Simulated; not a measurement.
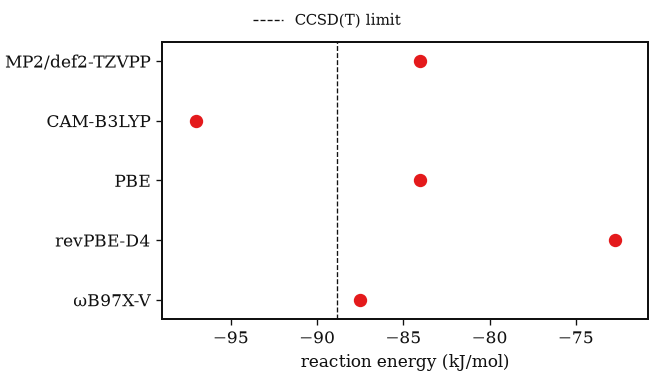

Electronic reaction energy of C₂H₂Cl₂O (ClC1(Cl)CO1) + H₂ ([H][H]) → C₂H₃ClO (ClC1CO1) + HCl (Cl) (SMILES in brackets) at several levels (functionals in def2-TZVPP unless a basis is named), isolated molecules at PBE0-D4 triple-zeta geometries, minima by their frequencies, no zero-point or thermal terms. The line is frozen-core CCSD(T) at the basis limit (MP2 extrapolated from triple and quadruple zeta, plus CCSD(T) less MP2 in a smaller set). No dispersion term is added to CAM-B3LYP and PBE. The distance of MP2/def2-TZVPP to the limit includes basis error.

What range do the values span, the line included?

Answer. From −97.0 kJ/mol (CAM-B3LYP) to −72.7 kJ/mol (revPBE-D4).

What do zero-point energy and temperature add?

Answer. Zero-point change 16.9 kJ/mol; at 298.15 K and 1 bar the CCSD(T) limit plus thermal terms gives an enthalpy of reaction of −74.4 and a free energy of −82.9 kJ/mol (harmonic PBE0-D4 modes, ideal gas).
